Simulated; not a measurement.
# AlNi2: properties of a relaxed candidate

Aim: for this structure of AlNi2, see whether it has a gap, which orbitals make up the states near it and how charge is shared, tighten the relaxation and test it by its phonons.

Computed with an electronic-structure code (DFT PBE, scalar-relativistic, plane waves, PAW, unless a step's input says otherwise).

### 1 The structure to begin with

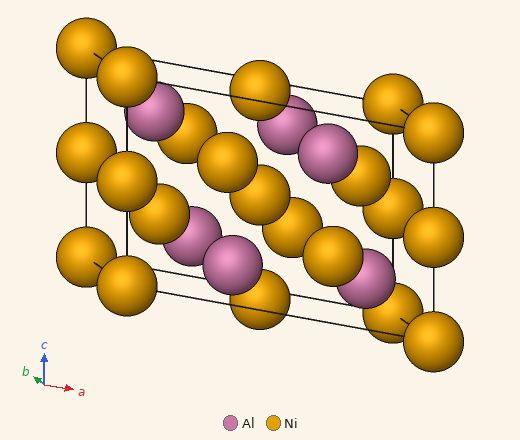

The starting structure, seen slightly off an axis (aluminium pink, nickel amber). Atoms on the faces are drawn again on the opposite ones. The cell drawn here is the conventional one.

As a file:

```xyz
6
Lattice="3.8415 -1.8545 0.0000 3.8415 1.8545 0.0000 -1.1222 0.0000 4.8957" Properties=species:S:1:pos:R:3 pbc="T T T"
Al    2.4325    0.0000    0.9377
Al    4.1282    0.0000    3.9580
Ni    1.7565    0.0000    3.3233
Ni    4.8042    0.0000    1.5724
Ni   -0.5611    0.0000    2.4479
Ni    0.0000    0.0000    0.0000
```

It is the end of an earlier relaxation with the same method, from a generated guess; it needn't be the stable form of this composition. At a tolerance of 0.05 Å it has space group C2/m (No. 12); it has 11.63 Å³/atom, an uncorrected energy of -0.51 eV/atom over the elements.

### 2 Bands, states and charges

input.yaml reads:

```yaml
crystal:
  lattice:
    - [3.8414557, -1.8544978, 0.0]
    - [3.8414557, 1.8544978, 0.0]
    - [-1.1221959, 0.0, 4.8957143]
  atoms:
    - { symbol: Al, position: [0.344585, 0.344585, 0.191532] }
    - { symbol: Al, position: [0.655415, 0.655415, 0.808468] }
    - { symbol: Ni, position: [0.327773, 0.327773, 0.678819] }
    - { symbol: Ni, position: [0.672227, 0.672227, 0.321181] }
    - { symbol: Ni, position: [0.0, 0.0, 0.5] }
    - { symbol: Ni, position: [0.0, 0.0, 0.0] }
basis:
  ecutwfc: 420
kpoints:
  mp_grid: { grid: [12, 12, 8] }
  band_path:
    path:
      - [[0.0, 0.0, 0.0], [-0.3113254, 0.3113254, 0.0]]
      - [[-0.6886746, -0.3113254, 0.0], [-0.5, -0.5, 0.0], [0.0, 0.0, 0.0], [-0.5, -0.5, 0.5], [-0.70963326, -0.29036674, 0.5]]
      - [[-0.29036674, 0.29036674, 0.5], [0.0, 0.0, 0.5], [0.0, 0.0, 0.0]]
      - [[-0.5, 0.0, 0.5], [0.0, 0.0, 0.0], [-0.5, 0.0, 0.0]]
    npoints: 14
hamiltonian:
  xc: pbe
scf:
  occupations: { method: gaussian, width: 0.1 }
  n_extra_bands: 15
output:
  forces: true
  stress: true
  eigenvalues: true
  populations: true
  dos: { projected: true, de: 0.02, nscf_kmesh: { grid: [15, 15, 10] } }
  bader: true
  write_density: true
  write_potential: true
  elf: true
  volumetric_format: npy
```

Launch:

```sh
$ dft run input.yaml --threads 4 --pin off --max-ram 8192MiB --backend cpu --events-out ev --progress --plain --runs-dir out
```

What it wrote:

```text
Warning: RAYON_NUM_THREADS=4 ignored (pool sized by the plan → 4); use --threads N
scf.n_extra_bands = 15 over 39 filled bands (N_el = 78.0): the run solves 54 bands
Engine: dft, aarch64-unknown-linux-gnu
Pseudopotentials: kind: paw
Pseudopotential: Al, paw, valence charge 3, recommended cutoff 420 eV (normal), Al.paw
Pseudopotential: Ni, paw, valence charge 18, recommended cutoff 420 eV (normal), Ni.paw
Functional definition: PBE
  parameter kappa = 0.804
  parameter beta = 0.06672455060314922
  exchange = pbe_x(kappa = kappa, mu = beta*pi^2/3)
  correlation = pbe_c(beta = beta)
Crystal: 6 atoms, lattice volume = 69.754 Å³
Basis set: ecut = 420 eV, 1343 PW (Γ), exchange–correlation on 60×60×72 points (8 copies of the dense FFT grid, shifted against one another)
Bands: 54, of which v1, the nominal top of the filled ones, is band 39 counted from 1 (38 counted from 0)
Symmetry: 4 space group operations
Space group: C2/m (ITA 12), of the structure as read, at distance tolerance 4.1e-5 Å
k-points: 320 of 1152
Non-local potential: Al, projectors of the file, l = 0: 2, l = 1: 2, l = 2: 1
Non-local potential: Ni, projectors of the file, l = 0: 3, l = 1: 2, l = 2: 3, l = 3: 1
PAW form: soft (Blöchl's): semilocal exchange-correlation on the pseudo side does not see the compensation charge
PAW one-centre angular grid: Al, 110 points (default); XC on 64 Gauss nodes
PAW one-centre angular grid: Ni, 590 points (default); XC on 64 Gauss nodes
Initial density: superposition of atomic densities (neutral atoms: chi_scale 0, normalization atom), corrected by the library's trained network
Initial wavefunctions: pseudopotential atomic-orbital guess
Functional: x = pbe(κ = 0.804, μ = 0.2195149727645171), c = pbe(β = 0.06672455060314922)
SCF iter   1: F=—  HF=-24436.963484 eV  |F-HF|=—  |Δ(HF+E_count)|=         —  Δρ=1.12e-2  dr2=7.17e-2  ethr=1.77e-3  ⟨swp⟩=5.1  Hψ=66296  notcnv=0  defer=1063
preconditioner: auto → Kerker (q_TF=auto, 2.780 Å⁻¹)  [metal: Δε(μ)=0.004 eV  Ē_g=9.867 eV  σ=0.100 eV  W_gap=0.02  n_scr=24 (ndim 8)  ℏωp=30.2 eV  f_vac=0.000  D(μ)=2.69/eV (n_scr^D=22)]
SCF iter   2: F=—  HF=-24436.958894 eV  |F-HF|=—  |Δ(HF+E_count)|=   4.59e-3  Δρ=4.30e-3  dr2=1.29e-2  ethr=9.19e-5  ⟨swp⟩=1.2  Hψ=20283  notcnv=0  defer=1335
SCF iter   3: F=—  HF=-24436.957866 eV  |F-HF|=—  |Δ(HF+E_count)|=   1.03e-3  Δρ=8.12e-4  dr2=6.35e-4  ethr=1.65e-5  ⟨swp⟩=1.3  Hψ=14967  notcnv=0  defer=1335
SCF iter   4: F=—  HF=-24436.957818 eV  |F-HF|=—  |Δ(HF+E_count)|=   4.81e-5  Δρ=2.17e-4  dr2=3.27e-5  ethr=8.15e-7  ⟨swp⟩=2.8  Hψ=23490  notcnv=0  defer=1335
SCF iter   5: F=—  HF=-24436.957852 eV  |F-HF|=—  |Δ(HF+E_count)|=   3.43e-5  Δρ=1.37e-4  dr2=8.15e-6  ethr=4.19e-8  ⟨swp⟩=2.0  Hψ=20923  notcnv=0  defer=1335
SCF iter   6: F=—  HF=-24436.957851 eV  |F-HF|=—  |Δ(HF+E_count)|=   1.64e-6  Δρ=4.61e-5  dr2=1.57e-6  ethr=1.04e-8  ⟨swp⟩=2.5  Hψ=22806  notcnv=0  defer=1335
SCF iter   7: F=-24436.957850 eV  HF=-24436.957851 eV  |F-HF|=5.32e-8  |Δ(HF+E_count)|=   1.04e-7  Δρ=9.45e-6  dr2=6.72e-8  ethr=1.28e-10  ⟨swp⟩=13.1  Hψ=128870  notcnv=0
SCF 1 converged in 7 iterations: F = -24436.957850 eV  dr2 = 6.72e-8
NSCF: frozen V_eff on 130 k-points
NSCF: frozen V_eff on 608 k-points
SCF converged after 7 iterations
Free energy (F): -24436.957850 eV
Harris-Foulkes:  -24436.957851 eV  (|F-HF|=5.32e-8)
Internal energy: -24436.944096 eV  (E = F + TS)
E sigma→0 (E₀):  -24436.950973 eV
Entropy (-TS):   -0.013755 eV (-2.292 meV/atom)
Fermi energy:    15.023973 eV
--- Per-component energies (eV) ---
  E_band       = -1293.334117
  E_kinetic    = 1187.814748
  E_local      = -16918.722271  (includes V_loc(G=0)·N_el)
  E_nonlocal   = 2568.013401
  E_hartree    = 7246.764995
  E_xc         = -422.192350
  E_vxc        = -499.960788  (∫ρ·V_xc dr)
  E_paw        = -7461.925813  (= ΣΔE_a)
  E_vpaw       = -2124.007306  (= ΣTr[D̂ρ^β])
  E_aug_tail   = 0.001981  (compensation charges beyond the density's cutoff)
  E_ewald      = -10636.698787
  E_smearing   = -0.013755  (= −TS)
  E_closure    = -0.000000  (closes the sum)
  Σ components = -24436.957850   (vs F -24436.957850, Δ=0.00e0)
--- Forces (eV/Å), atoms counted from 1 ---
  atom   1  Al    -0.00056390    -0.00000000    -0.00061825
  atom   2  Al     0.00056390     0.00000000     0.00061825
  atom   3  Ni    -0.00025054     0.00000000     0.00048985
  atom   4  Ni     0.00025054    -0.00000000    -0.00048985
  atom   5  Ni     0.00000000     0.00000000     0.00000000
  atom   6  Ni     0.00000000     0.00000000     0.00000000
  max |Σ_I F_I| component: 1.08e-19 eV/Å
--- Stress (GPa, compression-positive) ---
        0.016324       0.000000       0.010416
        0.000000       0.019165       0.000000
        0.010415       0.000000       0.027836
  P = ⅓ Tr σ = 0.0211 GPa (0.211 kbar)
--- Band table (eV; the first three rows and the last of 320) ---
  k-point 0: bands = ["-88.0862", "-88.0557", "-88.0516", "-87.8129", "-48.5339", "-48.5175", "-48.5040", "-48.4952", "-48.4684", "-48.4635", "-48.4388", "-48.4204", "-48.4144", "-48.2524", "-48.2502", "-48.1312", "4.6380", "9.9833", "10.0720", "11.2202", "11.5309", "11.5583", "11.9892", "12.0739", "12.1197", "12.4328", "12.6286", "12.6464", "13.2435", "13.6297", "13.6799", "13.7009", "13.9779", "14.0770", "14.0809", "14.2884", "14.3009", "14.5975", "15.6333", "16.8306", "17.0651", "18.0776", "18.8134", "19.1411", "20.3553", "22.2548", "22.4668", "22.6961", "24.2136", "24.2256", "24.7873", "25.2843", "25.4999", "26.9402"]
  k-point 1: bands = ["-88.0862", "-88.0558", "-88.0516", "-87.8129", "-48.5333", "-48.5176", "-48.5040", "-48.4952", "-48.4712", "-48.4597", "-48.4380", "-48.4203", "-48.4150", "-48.2524", "-48.2513", "-48.1318", "4.7370", "9.0648", "10.7859", "11.2254", "11.5170", "11.5727", "11.9602", "12.0583", "12.1915", "12.4588", "12.6052", "12.6703", "13.2654", "13.5365", "13.5795", "13.7905", "14.0163", "14.0899", "14.0965", "14.2573", "14.3220", "14.6158", "15.8569", "16.8707", "16.9944", "18.3006", "18.8165", "19.3033", "20.3249", "22.1136", "22.3270", "22.5867", "23.7129", "24.1956", "24.6358", "25.0063", "25.9505", "26.2128"]
  k-point 2: bands = ["-88.0861", "-88.0560", "-88.0514", "-87.8129", "-48.5321", "-48.5179", "-48.5041", "-48.4952", "-48.4743", "-48.4542", "-48.4361", "-48.4199", "-48.4166", "-48.2541", "-48.2524", "-48.1331", "5.0298", "8.0547", "11.1930", "11.3045", "11.4724", "11.6068", "11.9088", "12.1040", "12.3210", "12.5068", "12.5400", "12.7306", "13.3032", "13.4617", "13.4926", "13.8366", "13.9007", "14.0767", "14.1356", "14.1680", "14.3353", "14.6632", "16.5693", "16.7422", "17.2602", "18.7811", "18.9101", "19.6775", "20.2468", "21.2879", "22.3758", "22.5463", "23.0917", "23.4793", "23.8174", "25.1054", "26.1023", "26.2096"]
  k-point 319: bands = ["-88.0861", "-88.0553", "-88.0517", "-87.8134", "-48.5313", "-48.5171", "-48.4974", "-48.4963", "-48.4752", "-48.4595", "-48.4449", "-48.4129", "-48.4107", "-48.2555", "-48.2503", "-48.1396", "7.3899", "8.2872", "9.2585", "9.5226", "11.5451", "11.9329", "11.9675", "12.2225", "12.2699", "12.5610", "12.6742", "12.8203", "13.0025", "13.5115", "13.5174", "13.5529", "13.6118", "13.7714", "13.7839", "14.2177", "14.2420", "14.2516", "14.5779", "14.8475", "17.6480", "17.6630", "19.4004", "20.3738", "20.4539", "21.9833", "24.3627", "25.6701", "25.7637", "26.3131", "26.9333", "27.0131", "27.3843", "28.6659"]
--- Löwdin populations: 6 sites ---
  site symbol       q [e]
     0     Al      3.4960
     1     Al      3.4960
     2     Ni     17.5822
     3     Ni     17.5822
     4     Ni     17.6015
     5     Ni     17.5452
  spilling = 0.008935 (of n_electrons = 78.000000)
--- Bader charges: 6 sites ---
  site symbol  charge [e]  shift [e]
     0     Al      1.7424     0.0009
     1     Al      1.7424     0.0009
     2     Ni     -1.0122     0.0001
     3     Ni     -1.0122     0.0001
     4     Ni     -0.5573     0.0010
     5     Ni     -0.9031     0.0009
  estimated error of the sums over rays = 8.5e-4 e
```

Run time: 53 s. Hardware: 4 threads of Arm Neoverse V2, shared host; peak memory 1.5 GiB.

By site:

```tsv
atom	Löwdin electrons	Bader charge (e)	Bader volume (Å³)
Al1	3.50	+1.74	6.3
Al2	3.50	+1.74	6.3
Ni3	17.58	-1.01	14.8
Ni4	17.58	-1.01	14.8
Ni5	17.60	-0.56	12.9
Ni6	17.55	-0.90	14.6
```

The Löwdin counts miss 0.70 of the 78 electrons, which the atomic orbitals do not span, so they are no charges.

From bands.tsv, the levels nearest the Fermi level at the path's corners, in eV from the Fermi level:

```
point  band 36  band 37  band 38  band 39  band 40  band 41  band 42  band 43
    Γ    -0.74    -0.72    -0.43     0.61     1.81     2.04     3.05     3.79
    C    -0.92    -0.90    -0.77    -0.36     0.39     0.40     2.35     3.30
   C2    -0.92    -0.90    -0.77    -0.36     0.39     0.40     2.35     3.30
   Y2    -0.54    -0.41    -0.39    -0.32    -0.31    -0.28     0.78     4.69
    Γ    -0.74    -0.72    -0.43     0.61     1.81     2.04     3.05     3.79
   M2    -0.81    -0.78    -0.77    -0.45    -0.18     2.62     2.64     4.38
    D    -1.14    -0.69    -0.67    -0.33    -0.21     0.48     0.49     5.45
   D2    -1.14    -0.69    -0.67    -0.33    -0.21     0.48     0.49     5.45
    A    -0.80    -0.72    -0.29     1.55     2.12     4.38     4.44     4.66
    Γ    -0.74    -0.72    -0.43     0.61     1.81     2.04     3.05     3.79
   L2    -1.12    -0.84    -0.79    -0.33     0.37     0.68     1.23     3.15
    Γ    -0.74    -0.72    -0.43     0.61     1.81     2.04     3.05     3.79
   V2    -0.98    -0.80    -0.74    -0.45    -0.25     1.96     2.22     3.01
```

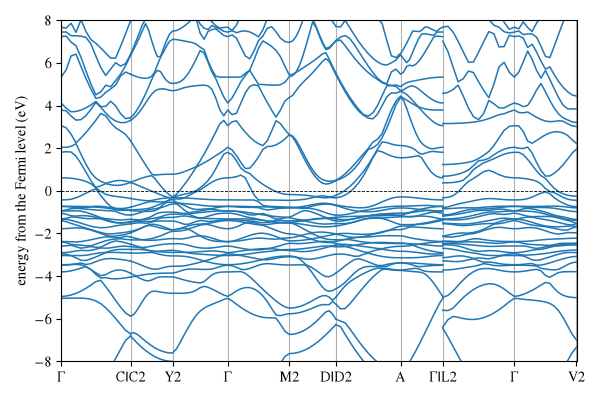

Bands along the path. Deeper bands lie below the window drawn.

Counts of states by energy window (eV from the Fermi level), total and by projection:

| from | to | total | Al 3s | Al 3p | Ni 4s | Ni 3d |
| --- | --- | --- | --- | --- | --- | --- |
| -8 | -7 | 0.95 | 0.34 | 0.29 | 0.26 | 0.05 |
| -7 | -6 | 1.23 | 0.40 | 0.39 | 0.26 | 0.16 |
| -6 | -5 | 1.60 | 0.36 | 0.52 | 0.28 | 0.42 |
| -5 | -4 | 2.51 | 0.27 | 0.71 | 0.37 | 1.12 |
| -4 | -3 | 5.87 | 0.11 | 0.97 | 0.42 | 4.28 |
| -3 | -2 | 11.59 | 0.06 | 0.84 | 0.18 | 10.24 |
| -2 | -1 | 12.34 | 0.07 | 0.40 | 0.14 | 11.52 |
| -1 | 0 | 8.66 | 0.12 | 0.33 | 0.13 | 7.96 |
| 0 | 1 | 2.68 | 0.10 | 0.65 | 0.17 | 1.64 |
| 1 | 2 | 1.85 | 0.12 | 0.69 | 0.15 | 0.71 |
| 2 | 3 | 1.15 | 0.09 | 0.50 | 0.10 | 0.28 |
| 3 | 4 | 1.96 | 0.34 | 0.46 | 0.50 | 0.41 |
| 4 | 5 | 2.00 | 0.26 | 0.59 | 0.42 | 0.30 |
| 5 | 6 | 2.03 | 0.27 | 0.59 | 0.41 | 0.22 |

Below -8 eV lie 33 or so more states.

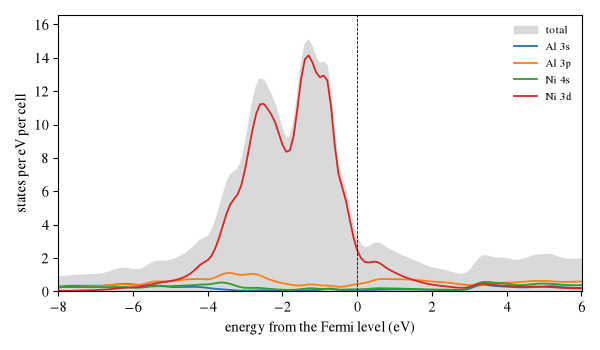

Total and projected density of states, smoothed over about 0.40 eV.

The maps below are laid out on this run's own conventional cell (a, b, c = 7.683, 3.709, 5.023 Å).

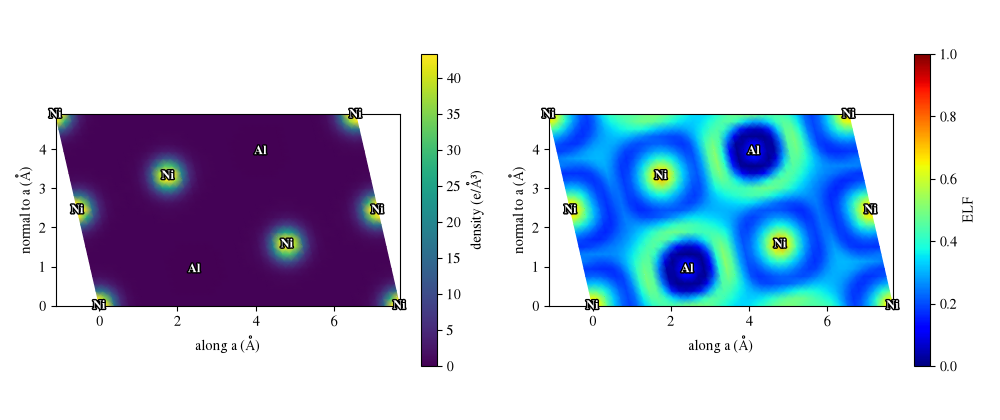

Density (left) and ELF (right) in a lattice plane of the grid's cell (edges 7.68 and 5.02 Å, at 0.000 of the third edge), which holds Al and Ni. Only atoms in the plane are labelled; the density scale stops at 43.31 e/Å³. Both are smooth fields of the valence electrons: close to the nuclei they are not physical.

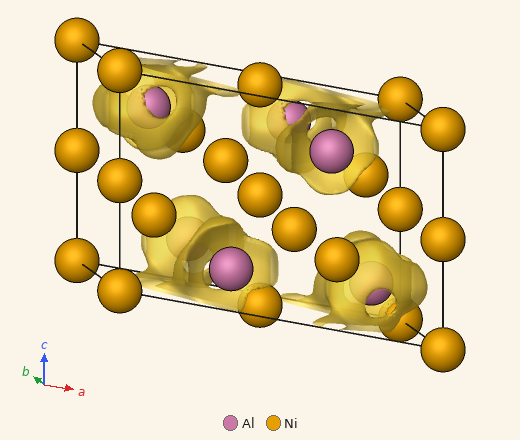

Surface of ELF = 0.49, drawn in one cell.

Outside the cores ELF peaks at 0.55 beside Al, off the lines to its neighbours, 1.1 Å from Al; 0.55 on the Al–Ni line, 1.0 Å from Al.

(Continued in part 2 of 3.)
